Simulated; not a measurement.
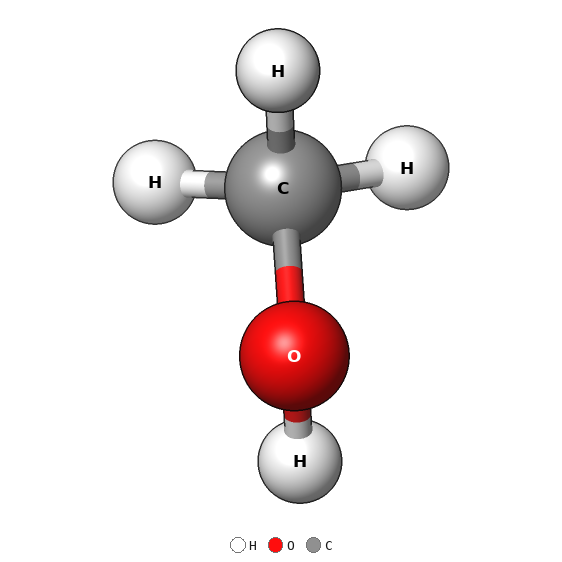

The picture shows a molecular structure as a ball-and-stick model. Every bond is drawn as one stick, whatever its order.

Computed geometry: PBE0-D4/def2-TZVP optimisation.

**Count the atoms of each element.**

CH₄O, 6 atoms: 1 carbon, 4 hydrogen and 1 oxygen.

**How many sets of symmetry-equivalent atoms are there?**

5: 1 H, 1 O, 1 C, 2 H, 1 H.

**Count the bonded pairs by element.**

3 C–H, 1 O–H, 1 C–O. Sticks follow a distance rule.

Time and hardware: the PBE0-D4/def2-TZVP relaxation behind this (6 atoms in its input) took 0.65 s (wall time) on 8 threads of AMD EPYC 9R45. The host was shared with other jobs. The program was a development build.
